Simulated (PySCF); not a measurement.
NMR shielding calculation of CH$_{3}$P

The run: NMR shielding calculation of CH$_{3}$P (phosphethene), SMILES C=P. Method and program: GIAO BHandHLYP/pcSseg-1 NMR shielding, non-relativistic, gas phase (PySCF 2.14.0).

The geometry comes from this level: GFN2-xTB. Figures and captions count atoms from 1; the log counts them from 0 in places.

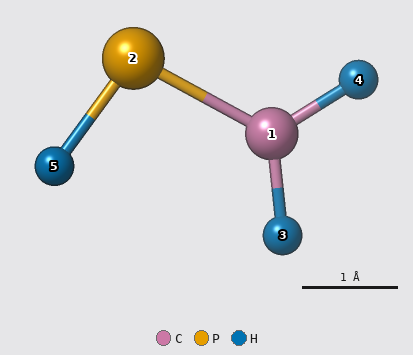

Figure 1. The structure (ball-and-stick view, seen on its broad side; atoms are numbered from 1 in the order of the input).

Input file:
```
{"job": {"kind": "nmr", "xc": "BHandHLYP", "basis": "pcSseg-1", "pop": false}, "charge": 0, "multiplicity": 1}
C     -0.543101     0.018382    -0.209437
P      0.890823    -0.774980     0.072759
H     -0.621976     0.997818    -0.649736
H     -1.475126    -0.454344     0.055766
H      1.758001     0.215976    -0.424983
```

The first line tells a small driver script what to run in PySCF; the rest is the geometry in Å.

Run on 1 CPU thread, shared host.

Launched with:
```bash
OMP_NUM_THREADS=1 python <driver script> task.json out
```

What the program printed:
```
coarse grid: 4576 points
cycle   1  E = -381.1501438636  dE =  1.979e-02  |g| = 1.496e-01  |ddm| = 1.957e+00
cycle   2  E = -381.1543273113  dE = -4.183e-03  |g| = 1.057e-01  |ddm| = 2.277e-01
cycle   3  E = -381.1569362959  dE = -2.609e-03  |g| = 4.435e-02  |ddm| = 1.147e-01
cycle   4  E = -381.1575013104  dE = -5.650e-04  |g| = 9.911e-03  |ddm| = 5.237e-02
cycle   5  E = -381.1575332647  dE = -3.195e-05  |g| = 1.463e-03  |ddm| = 1.519e-02
cycle   6  E = -381.1575336625  dE = -3.978e-07  |g| = 1.335e-04  |ddm| = 1.467e-03
final grid: 39256 points
cycle   7  E = -381.1662305578  dE = -3.164e-06  |g| = 1.391e-03  |ddm| = 4.211e-03
cycle   8  E = -381.1662305475  dE =  1.027e-08  |g| = 1.379e-03  |ddm| = 2.126e-03
cycle   9  E = -381.1662310354  dE = -4.879e-07  |g| = 2.656e-04  |ddm| = 1.170e-03
cycle  10  E = -381.1662310572  dE = -2.180e-08  |g| = 5.209e-05  |ddm| = 3.402e-04
cycle  11  E = -381.1662310581  dE = -8.351e-10  |g| = 1.390e-05  |ddm| = 7.812e-05
```

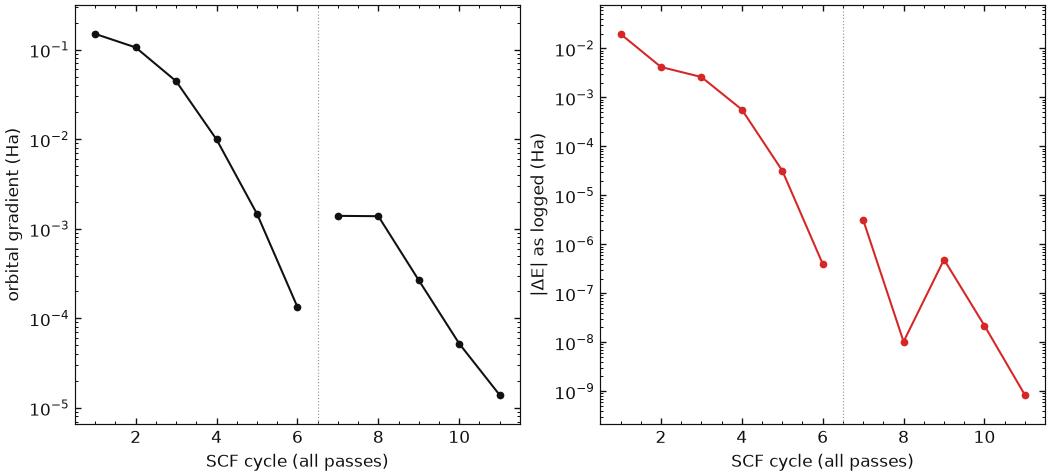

Figure 2. Convergence of the self-consistent field: orbital gradient and size of the energy change against the SCF cycle. The dotted line marks the change from a coarse to the final integration grid. The first 6 cycles use a coarse grid, the final grid takes over at cycle 7, and the field converges after 11 cycles in all.

```
converged SCF energy = -381.1662310581

GIAO shielding tensors (ppm)
atom      isotropic    diamagn.    paramagn.     s11        s22        s33       span
  0 C      -15.714     259.473    -275.186   -251.566     20.209    184.217    435.783
  1 P       43.070     966.133    -923.063   -488.142    129.870    487.481    975.624
  2 H       22.940      31.778      -8.838     13.891     24.290     30.639     16.748
  3 H       23.005      31.225      -8.220     14.549     25.733     28.734     14.185
  4 H       25.198      30.318      -5.120     24.254     24.494     26.846      2.591
```

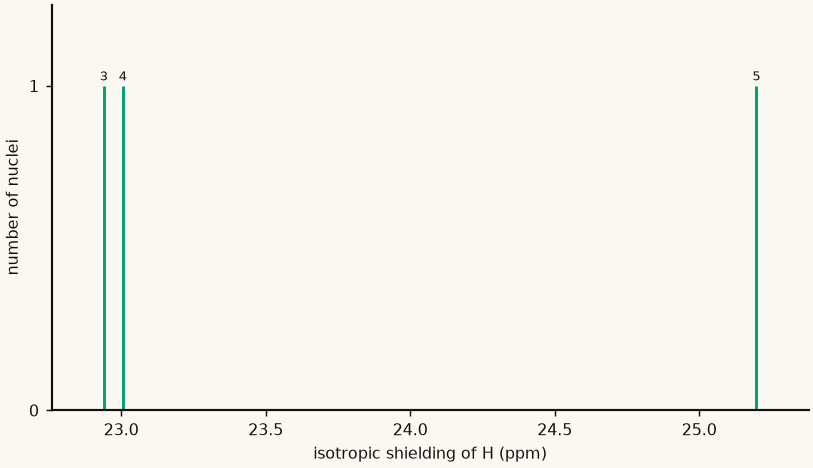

Figure 3. Isotropic shieldings of the hydrogen nuclei in this fixed geometry, labelled by atom number; shielding grows to the right, so chemical shift grows to the left. The least shielded is H3 (22.9 ppm), the most shielded H5 (25.2 ppm).

Summary:

| quantity | value |
| --- | --- |
| outcome | converged |
| total energy | −381.166231 hartree |
| HOMO | −8.64 eV |
| LUMO | −0.71 eV |
| dipole moment | 1.01 D |
| isotropic shielding, C | −15.7 ppm |
| isotropic shielding, P | 43.1 ppm |
| isotropic shielding, H | 22.9 to 25.2 ppm |
| wall time | 0.96 s |
| peak memory | 0.28 GiB |

Settings chosen away from the usual ones: BHandHLYP/pcSseg-1.

Hardware: one thread of Arm Neoverse V2. The machine was shared with other jobs.
